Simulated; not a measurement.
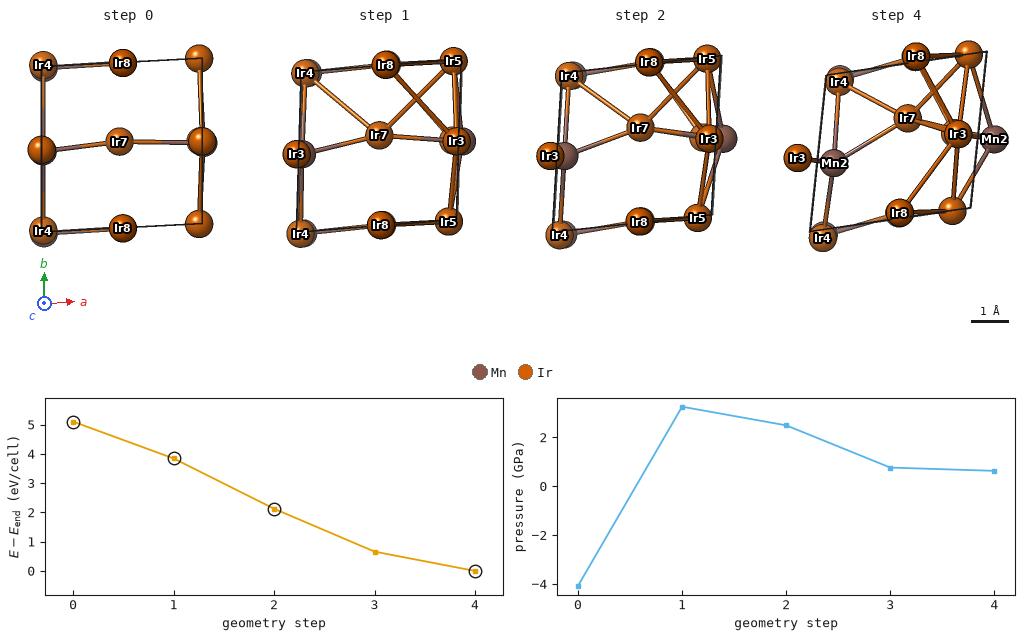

Frames of a relaxation of crystalline MnIr₃ (a generated structure, set up in P1) (coarse preliminary run), marked on the history of the run. A ball-and-stick model of the cell of the calculation, seen along the c axis.

Method: DFT PBE, scalar-relativistic, plane waves, PAW. (plane-wave cutoff 420 eV; k-point mesh 6 × 6 × 4; occupations gaussian; smearing width 0.2 eV; no spin polarisation; cell and atoms relaxed; force threshold 0.025 eV/Å; at most 60 steps)

What happens along the run?

Answer. The run was cut off at its time limit before the relaxation converged, so the last structure is only a point on the way. An Ir atom moves most relative to the cell: 0.65 Å roughly along [2 3 1]. By element the largest moves are Ir 0.65 Å, Mn 0.46 Å. The volume changes by −9.7 %, with a 4.370 → 4.410 Å (+0.9 %), b 4.493 → 4.269 Å (−5.0 %), c 7.579 → 7.359 Å (−2.9 %), α 89.9° → 89.6°, β 90.6° → 90.2°, γ 87.0° → 75.6°. Some distances before and after: Ir–Ir 3.406 → 2.624 Å, Ir–Ir 3.338 → 2.584 Å, Ir–Ir 3.490 → 2.820 Å, Ir–Ir 3.148 → 2.494 Å. New bonds form: Ir–Ir (3.15 → 2.49 Å), Ir–Ir (3.24 → 2.68 Å), Ir–Ir (3.34 → 2.58 Å), Ir–Ir (3.41 → 2.62 Å). Among the angles between lasting bonds that change: Mn–Ir–Ir 175.1° → 134.6°, Mn–Ir–Ir 174.8° → 135.6°, Mn–Ir–Mn 171.8° → 135.0°. The space group stays P1 (No. 1). After 4 geometry steps the energy has fallen by 5.104 eV per cell of the calculation. Largest force component: 1.1 eV/Å at the start, 0.91 eV/Å at the end. Pressure: −4.08 GPa at the start and 0.63 GPa at the end. Cost: 9.6 min on 1 thread of Intel(R) Xeon(R) Processor @ 2.70GHz (shared host), peak memory 0.86 GiB. From step 0 to 1: an Ir atom moves most (0.20 Å), volume −5.1 %, energy −1.259 eV per cell of the calculation. From step 1 to 2: Ir atoms move most (0.20 Å), volume −1.9 %, energy −1.719 eV per cell of the calculation. From step 2 to 4: an Ir atom moves most (0.37 Å), volume −3.0 %, energy −2.126 eV per cell of the calculation.

```tsv
step	E − E(0), meV/atom	largest force component, eV/Å	pressure, GPa	volume, Å³/atom
0	0.00	1.1368	-4.08	18.573
1	-157.32	2.0740	3.26	17.629
2	-372.19	2.2854	2.49	17.290
3	-555.32	1.3154	0.77	17.010
4	-637.96	0.9120	0.63	16.775
```
